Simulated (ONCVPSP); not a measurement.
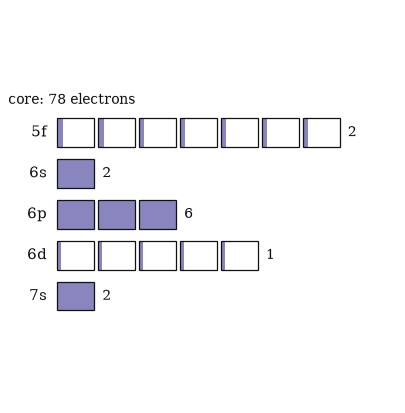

The valence shells of the reference configuration: a box for each of the 2l + 1 orbitals, shaded by the share of the shell that is filled, with the electron count at the right.

# Pseudopotential generation: Pa (part 1 of 2)

- system: protactinium (Pa, Z = 91), core [Xe] 4f14 5d10, reference valence 5f2 6s2 6p6 6d1 7s2, valence charge 13.
- method: ONCV potential, revPBE, scalar-relativistic, made with ONCVPSP 4.0.1

## The input
```
# ATOM AND REFERENCE CONFIGURATION
# atsym  z   nc   nv     iexc    psfile
  Pa 91.00   13    5  -102130      upf
#
#   n    l    f
    1    0    2.00
    2    0    2.00
    2    1    6.00
    3    0    2.00
    3    1    6.00
    3    2   10.00
    4    0    2.00
    4    1    6.00
    4    2   10.00
    4    3   14.00
    5    0    2.00
    5    1    6.00
    5    2   10.00
    5    3    2.00
    6    0    2.00
    6    1    6.00
    6    2    1.00
    7    0    2.00
#
# PSEUDOPOTENTIAL AND OPTIMIZATION
# lmax
    3
#
#   l,   rc,      ep,       ncon, nbas, qcut
    0    2.60    0.00    3    8    4.40
    1    2.55    0.00    4    7    4.70
    2    4.00    0.00    4    8    3.10
    3    1.25    0.00    4    8    9.70
#
# LOCAL POTENTIAL
# lloc, lpopt,  rc(5),   dvloc0
    4    5    0.85    1.00
#
# VANDERBILT-KLEINMAN-BYLANDER PROJECTORs
# l, nproj, debl
    0    3    1.10
    1    2    1.60
    2    2    3.80
    3    2    1.50
#
# MODEL CORE CHARGE
# icmod, fcfact, rcfact
    1    0.65    0.00
#
# LOG DERIVATIVE ANALYSIS
# epsh1, epsh2, depsh
   -3.00    5.00    0.02
#
# OUTPUT GRID
# rlmax, drl
    6.00    0.01
#
# TEST CONFIGURATIONS
# ncnf
    4
# nvcnf
#   n    l    f
    5
    5    3    2.00
    6    0    2.00
    6    1    6.00
    6    2    1.00
    7    0    1.00
#
    5
    5    3    2.00
    6    0    2.00
    6    1    6.00
    6    2    1.00
    7    0    0.00
#
    5
    5    3    2.00
    6    0    2.00
    6    1    6.00
    6    2    0.00
    7    0    0.00
#
    5
    5    3    2.00
    6    0    2.00
    6    1    6.00
    6    2    0.00
    7    0    2.00
#
```

Command:
```bash
oncvpsp.x < Pa.dat > Pa.out
```

## Output (extracts)
```
ONCVPSP  (Optimized Norm-Conservinng Vanderbilt PSeudopotential)
scalar-relativistic version 4.0.1

#   n    l    f        energy (Ha)
    1    0    2.00    -4.1547737E+03
    2    0    2.00    -7.7357664E+02
    2    1    6.00    -6.4459407E+02
    3    0    2.00    -1.9455327E+02
    3    1    6.00    -1.5866597E+02
    3    2   10.00    -1.2712470E+02
    4    0    2.00    -4.9203099E+01
    4    1    6.00    -3.7481858E+01
    4    2   10.00    -2.5541290E+01
    4    3   14.00    -1.2819600E+01
    5    0    2.00    -1.0827144E+01
    5    1    6.00    -7.2360296E+00
    5    2   10.00    -3.4211318E+00
    5    3    2.00    -8.5394684E-02
    6    0    2.00    -1.6773067E+00
    6    1    6.00    -8.2241582E-01
    6    2    1.00    -8.5403493E-02
    7    0    2.00    -1.5107512E-01

Reference configufation results
  iterations    28
  all-electron total energy (Ha)   -2.72064243D+04

Begin loop to  construct optimized pseudo wave functions
and semi-local pseudopoentials for all angular momenta

   Wellstate for l =  0  n =  8
     eigenvalue =   0.9489
     asymptotic potential =   1.4489
     half-point radius =  4.5386

Calculating optimized projector #   1

 for l=   0

    Fraction of norm inside rc  0.975324
    Optimizing pswf for qcut=   4.40 a_B^-1,  ecut=   9.67 Ha
    Residual kinetic energy error=  3.27D-06 Ha

    Energy error per electron        Cutoff
         Ha          eV             Ha
         0.01000     0.27211        2.59
         0.00100     0.02721        6.17
         0.00010     0.00272        7.73
         0.00001     0.00027        9.22

Calculating optimized projector #   2

 for l=   0

    Fraction of norm inside rc  0.106324
    Optimizing pswf for qcut=   4.40 a_B^-1,  ecut=   9.67 Ha
    Residual kinetic energy error=  7.86D-06 Ha

    Energy error per electron        Cutoff
         Ha          eV             Ha
         0.01000     0.27211        2.06
         0.00100     0.02721        6.19
         0.00010     0.00272        8.07
         0.00001     0.00027        9.68

Calculating optimized projector #   3

 for l=   0

    Fraction of norm inside rc  0.227795
    Optimizing pswf for qcut=   4.40 a_B^-1,  ecut=   9.67 Ha
    Residual kinetic energy error=  1.16D-04 Ha

    Energy error per electron        Cutoff
         Ha          eV             Ha
         0.01000     0.27211        5.45
         0.00100     0.02721        7.98
         0.00010     0.00272        9.84
         0.00001     0.00027       19.80

   Wellstate for l =  1  n =  8
     eigenvalue =   0.7776
     asymptotic potential =   1.2776
     half-point radius =  5.8568

Calculating optimized projector #   1

 for l=   1

    Fraction of norm inside rc  0.870374
    Optimizing pswf for qcut=   4.71 a_B^-1,  ecut=  11.08 Ha
    Residual kinetic energy error=  1.83D-05 Ha

    Energy error per electron        Cutoff
         Ha          eV             Ha
         0.01000     0.27211        3.44
         0.00100     0.02721        7.50
         0.00010     0.00272        9.64
         0.00001     0.00027       14.13

Calculating optimized projector #   2

 for l=   1

    Fraction of norm inside rc  0.110982
    Optimizing pswf for qcut=   4.71 a_B^-1,  ecut=  11.08 Ha
    Residual kinetic energy error=  9.07D-05 Ha

    Energy error per electron        Cutoff
         Ha          eV             Ha
         0.01000     0.27211        3.63
         0.00100     0.02721        8.38
         0.00010     0.00272       11.35
         0.00001     0.00027       25.53

   Wellstate for l =  2  n = 11
     eigenvalue =   3.7146
     asymptotic potential =   4.2146
     half-point radius =  6.5108

Calculating optimized projector #   1

 for l=   2

    Fraction of norm inside rc  0.736155
    Optimizing pswf for qcut=   3.10 a_B^-1,  ecut=   4.80 Ha
    Residual kinetic energy error=  3.14D-05 Ha

    Energy error per electron        Cutoff
         Ha          eV             Ha
         0.01000     0.27211        2.73
         0.00100     0.02721        3.61
         0.00010     0.00272        4.42
         0.00001     0.00027        8.48

Calculating optimized projector #   2

 for l=   2

    Fraction of norm inside rc  0.201724
    Optimizing pswf for qcut=   3.10 a_B^-1,  ecut=   4.80 Ha
    Residual kinetic energy error=  3.44D-02 Ha

    Energy error per electron        Cutoff
         Ha          eV             Ha
         0.01000     0.27211        6.95
         0.00100     0.02721       13.85
         0.00010     0.00272       20.05
         0.00001     0.00027       30.17

   Wellstate for l =  3  n =  6
     eigenvalue =   1.4146
     asymptotic potential =   1.9146
     half-point radius =  3.0274

Calculating optimized projector #   1

 for l=   3

    Fraction of norm inside rc  0.393025
    Optimizing pswf for qcut=   9.68 a_B^-1,  ecut=  46.88 Ha
    Residual kinetic energy error=  1.12D-03 Ha

    Energy error per electron        Cutoff
         Ha          eV             Ha
         0.01000     0.27211       38.26
         0.00100     0.02721       47.82
         0.00010     0.00272      152.48
         0.00001     0.00027      179.92

Calculating optimized projector #   2

 for l=   3

    Fraction of norm inside rc  0.144634
    Optimizing pswf for qcut=   9.68 a_B^-1,  ecut=  46.88 Ha
    Residual kinetic energy error=  1.07D-03 Ha

    Energy error per electron        Cutoff
         Ha          eV             Ha
         0.01000     0.27211       38.09
         0.00100     0.02721       46.97
         0.00010     0.00272       74.61
         0.00001     0.00027      151.66

Construct Vanderbilt / Kleinmman-Bylander projectors

B matrix Hermiticity error, ll=   0
   1   2    1.4004E-04
   1   3   -3.3535E-04
   2   3    5.5768E-05

  Orthonormal projector coefficients  2.4199E+01  2.6187E+00  4.5583E-01

B matrix Hermiticity error, ll=   1
   1   2   -1.4321E-04

  Orthonormal projector coefficients  1.2986E+01  8.0769E-01

B matrix Hermiticity error, ll=   2
   1   2    1.7101E-04

  Orthonormal projector coefficients  5.0886E+00  1.4693E+00

B matrix Hermiticity error, ll=   3
   1   2    2.8468E-04

  Orthonormal projector coefficients  7.9286E+01  6.1682E+00

Model core correction analysis
  based on d2Exc/dn_idn_j

d2excae - all-electron derivatives

   -1.454376D-02   -1.628731D-02   -1.349406D-02   -5.873431D-03
   -2.819173D-03
   -1.628503D-02   -2.403743D-02   -1.900816D-02   -4.711685D-03
   -1.322597D-03
   -1.347900D-02   -1.900861D-02   -2.092052D-02   -9.590228D-03
   -2.678241D-03
   -5.986184D-03   -4.730740D-03   -9.765150D-03   -1.383096D-02
   -1.010181D-02
   -3.104072D-03   -1.356676D-03   -3.011735D-03   -1.092913D-02
   -1.180686D-02

d2excps - pseudofunction derivatives with no core correction

   -2.999757D-02   -2.904046D-02   -2.001004D-02   -6.470576D-03
   -3.837950D-03
   -2.904024D-02   -3.609754D-02   -2.127161D-02   -4.852016D-03
   -2.729785D-03
   -1.999593D-02   -2.127265D-02   -2.186460D-02   -9.567299D-03
   -2.961999D-03
   -6.583365D-03   -4.871058D-03   -9.742085D-03   -1.432736D-02
   -1.035625D-02
   -4.123128D-03   -2.765123D-03   -3.295402D-03   -1.118380D-02
   -1.194454D-02

rms 2nd derivative error    5.702713E-03

Polynomial model core charge

d2excps - pseudofunction derivatives with core correction

   -1.533119D-02   -1.611296D-02   -1.483807D-02   -6.187886D-03
   -2.682162D-03
   -1.611093D-02   -1.822012D-02   -1.635786D-02   -4.631537D-03
   -1.003223D-03
   -1.482305D-02   -1.635813D-02   -2.003755D-02   -9.619784D-03
   -2.548355D-03
   -6.300598D-03   -4.650542D-03   -9.794599D-03   -1.441111D-02
   -1.033111D-02
   -2.967082D-03   -1.037268D-03   -2.881768D-03   -1.115862D-02
   -1.176372D-02

rms 2nd derivative error    1.468262E-03

Pseudoatom total energy  -43.820803

Diagnostic tests using Vanderbilt-Kleinman-Bylander pseudopotentials
  1 or more projectors used as specified by nproj input data

   l    rcore       rmatch      e in        delta e   norm test  slope test

   0   2.6092548   2.6884774  -1.6773067   0.0000073   1.0001765   1.0001695
   0   2.6092548   2.6884774  -0.1510751   0.0000046   1.0000454   0.9999918
   0   2.6092548   2.6884774   0.9489249   0.0000279   1.0001800   1.0001800

   1   2.5628462   2.6406598  -0.8224158  -0.0000006   1.0000842   1.0000881
   1   2.5628462   2.6406598   0.7775842   0.0000126   1.0001881   1.0001881

   2   4.0139420   4.1358140  -0.0854035  -0.0000002   0.9999276   0.9999291
run_diag: lschvkbbe ERROR   2   6   2  60  3.71459650E+00  3.91672502E+00
   2   4.0139420   4.1358140   3.7145965   0.2021285   0.0680046   0.2580588

   3   1.2501579   1.2881154  -0.0853947   0.0001183   1.0002142   1.0004472
   3   1.2501579   1.2881154   1.4146053   0.0002102   1.0003937   1.0003937

 Testing for bound ghosts
   n   l    E NL Schr. Eq   E Basis Diag.   E Cutoff

       0                      -15.657505     51.67  WARNING - GHOST(-)
   1   0       -1.677299       -1.677301     51.67
   2   0       -0.151071       -0.141489     51.67

       1                      -10.347505     34.06  WARNING - GHOST(-)
   2   1       -0.822416       -0.822411     34.06

       2                       -5.358154     21.40  WARNING - GHOST(-)
   3   2       -0.085404       -0.085252     21.40

   4   3       -0.085276       -0.060888    248.01

 Testing for highly-localized positive-energy ghosts
       l    <radius>/rc     E Basis Diag.   E Cutoff

       0        0.391943        3.468894     51.67  WARNING - GHOST(+)

       2        0.492818        3.299976     21.40  WARNING - GHOST(+)

       3        0.738055       79.052911    248.01  WARNING - GHOST(+)

       3        0.654079      176.557577    248.01  WARNING - GHOST(+)

Test configuration 0

   n   l     f        eae           eps        diff
   1   0  2.0000-4154.77368990
   2   0  2.0000 -773.57663686
   2   1  6.0000 -644.59406548
   3   0  2.0000 -194.55326965
   3   1  6.0000 -158.66596954
   3   2 10.0000 -127.12470183
   4   0  2.0000  -49.20309934
   4   1  6.0000  -37.48185777
   4   2 10.0000  -25.54128996
   4   3 14.0000  -12.81959968
   5   0  2.0000  -10.82714448
   5   1  6.0000   -7.23602965
   5   2 10.0000   -3.42113175
   5   3  2.0000   -0.08539468   -0.08527637    1.18D-04
   6   0  2.0000   -1.67730673   -1.67729940    7.33D-06
   6   1  6.0000   -0.82241582   -0.82241647   -6.47D-07
   6   2  1.0000   -0.08540349   -0.08540365   -1.59D-07
   7   0  2.0000   -0.15107512   -0.15107053    4.59D-06

    Total energies and differences
      AE_ref= -2.72064243D+04  AE_tst= -2.72064243D+04  dif=  0.00D+00
      PS_ref= -4.38208025D+01  PS_tst= -4.38208025D+01  dif= -1.07D-13
      PSP excitation error=  1.07D-13

Test configuration 1

   n   l     f        eae           eps        diff
   1   0  2.0000-4154.99233136
   2   0  2.0000 -773.79431652
   2   1  6.0000 -644.81176750
   3   0  2.0000 -194.77057876
   3   1  6.0000 -158.88328075
   3   2 10.0000 -127.34199593
   4   0  2.0000  -49.42049247
   4   1  6.0000  -37.69924982
   4   2 10.0000  -25.75866111
   4   3 14.0000  -13.03693080
   5   0  2.0000  -11.04443435
   5   1  6.0000   -7.45334408
   5   2 10.0000   -3.63846027
   5   3  2.0000   -0.30181170   -0.30520855   -3.40D-03
   6   0  2.0000   -1.89568908   -1.89949777   -3.81D-03
   6   1  6.0000   -1.04086957   -1.04336742   -2.50D-03
   6   2  1.0000   -0.28452101   -0.28538758   -8.67D-04
   7   0  1.0000   -0.33136396   -0.33257316   -1.21D-03

    Total energies and differences
      AE_ref= -2.72064243D+04  AE_tst= -2.72061849D+04  dif=  2.39D-01
      PS_ref= -4.38208025D+01  PS_tst= -4.35808307D+01  dif=  2.40D-01
      PSP excitation error= -6.21D-04

Test configuration 2

   n   l     f        eae           eps        diff
   1   0  2.0000-4155.24748315
   2   0  2.0000 -774.04824367
   2   1  6.0000 -645.06571619
   3   0  2.0000 -195.02395883
   3   1  6.0000 -159.13665967
   3   2 10.0000 -127.59536759
   4   0  2.0000  -49.67390401
   4   1  6.0000  -37.95264643
   4   2 10.0000  -26.01202326
   4   3 14.0000  -13.29023668
   5   0  2.0000  -11.29748189
   5   1  6.0000   -7.70633938
   5   2 10.0000   -3.89133598
   5   3  2.0000   -0.55180562   -0.56068529   -8.88D-03
   6   0  2.0000   -2.14883423   -2.15853977   -9.71D-03
   6   1  6.0000   -1.29188571   -1.29833415   -6.45D-03
   6   2  1.0000   -0.51106983   -0.51196713   -8.97D-04

    Total energies and differences
      AE_ref= -2.72064243D+04  AE_tst= -2.72057552D+04  dif=  6.69D-01
      PS_ref= -4.38208025D+01  PS_tst= -4.31486076D+01  dif=  6.72D-01
      PSP excitation error= -3.12D-03

Test configuration 3

psatom: WARNING lschvkbb convergence error n,l,iter=   4   3   3
ea(ii),et,emin,emax -8.527637E-02 -9.380401E-02 -9.380401E-02 -9.380401E-02
run_config: WARNING for fully non-local PS atom, stg. 1
 WARNING no output for configuration 4

Test configuration 4

   n   l     f        eae           eps        diff
   1   0  2.0000-4155.04025428
   2   0  2.0000 -773.84433486
   2   1  6.0000 -644.86178666
   3   0  2.0000 -194.81975699
   3   1  6.0000 -158.93244257
   3   2 10.0000 -127.39138576
   4   0  2.0000  -49.46937007
   4   1  6.0000  -37.74813764
   4   2 10.0000  -25.80759433
   4   3 14.0000  -13.08578780
   5   0  2.0000  -11.09307413
   5   1  6.0000   -7.50211174
   5   2 10.0000   -3.68795003
   5   3  2.0000   -0.34844218   -0.34522301    3.22D-03
   6   0  2.0000   -1.94546271   -1.94094345    4.52D-03
   6   1  6.0000   -1.08545572   -1.08430196    1.15D-03
   7   0  2.0000   -0.35524377   -0.35487658    3.67D-04

    Total energies and differences
      AE_ref= -2.72064243D+04  AE_tst= -2.72062283D+04  dif=  1.96D-01
      PS_ref= -4.38208025D+01  PS_tst= -4.36248669D+01  dif=  1.96D-01
      PSP excitation error=  3.58D-05
```

(Continued in part 2.) Outcome of the run: generated, with a ghost state.

Cost: the ONCVPSP run behind this needed 5.4 s (wall time) on one thread (processor not recorded).
